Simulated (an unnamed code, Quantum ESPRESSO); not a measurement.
# Ga2Se2, 2 layers, AA' stacking: the dipole at a withheld member of a series

How the rows were computed: Quantum ESPRESSO 7.5, PBE, GBRV ultrasoft. Cell and atoms are relaxed without a field with a D3(BJ) correction and then held. Sawtooth field with dipole correction, 17 Å of vacuum in the starting cell, Fermi-Dirac smearing of 0.002 Ry; bands along a path at each field. The series steps the field along the normal.

```
field along the normal  dipole (e Å)
                 0 V/Å         0.000
              0.05 V/Å         0.046
               0.2 V/Å         0.186
               0.3 V/Å         0.278
               0.4 V/Å         0.372
```

To predict: What is the dipole at 0.1 V/Å?

By hand: The rows at 0.05 V/Å and 0.2 V/Å give a slope of (0.186 − (0.046))/(0.2 − (0.05)) = 0.9333, so a straight line gives 0.093 e Å. A parabola through these and the row at 0 V/Å gives 0.092 e Å.

**Check.** 0.093 e Å. The line misses by 0.000 and the parabola by −0.001 e Å. Both misses are under 5 % of the step from the nearer row.

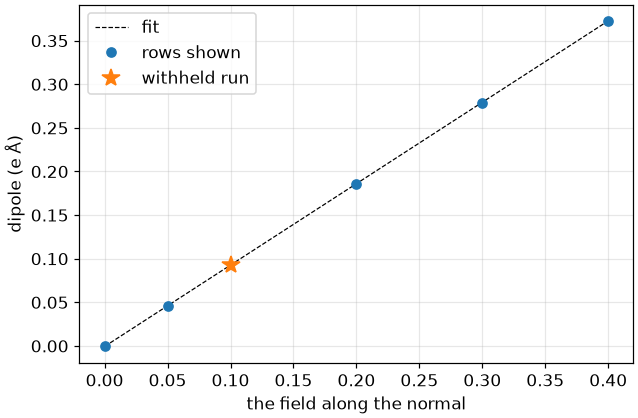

The rows shown, the fit and the withheld run.

**Limits.** Ions are held; semilocal gaps are too small; in strong fields empty levels can belong to the vacuum; one stacking. Members without a usable value, or on the other side of zero field or charge, are not listed.

Wall times in the study that this comes from, which may hold more runs than are used here (PBE, GaSe, 8 atoms), all on 4 MPI ranks of Intel Xeon Platinum 8488C (Sapphire Rapids), shared host:

| program | run | k-mesh | cutoff | runs | wall time |
| --- | --- | --- | --- | --- | --- |
| Quantum ESPRESSO's pw.x | SCF | 6×6×1 | 40 Ry | 11 | 73 s to 2.4 min each |
| Quantum ESPRESSO's pp.x | post-processing | – | – | 11 | 1.6 to 1.9 s each |
| Quantum ESPRESSO's pw.x | bands at fixed density | – | 40 Ry | 11 | 1.8 to 2 min each |

Each time is that of one step. Some steps read the files of earlier runs, which need not all be listed here.

[Logs are printed without paths, hosts, clocks, repeated set-up lines and the standing remarks that a program may print on its own settings, such as how far it seeks lower states.]
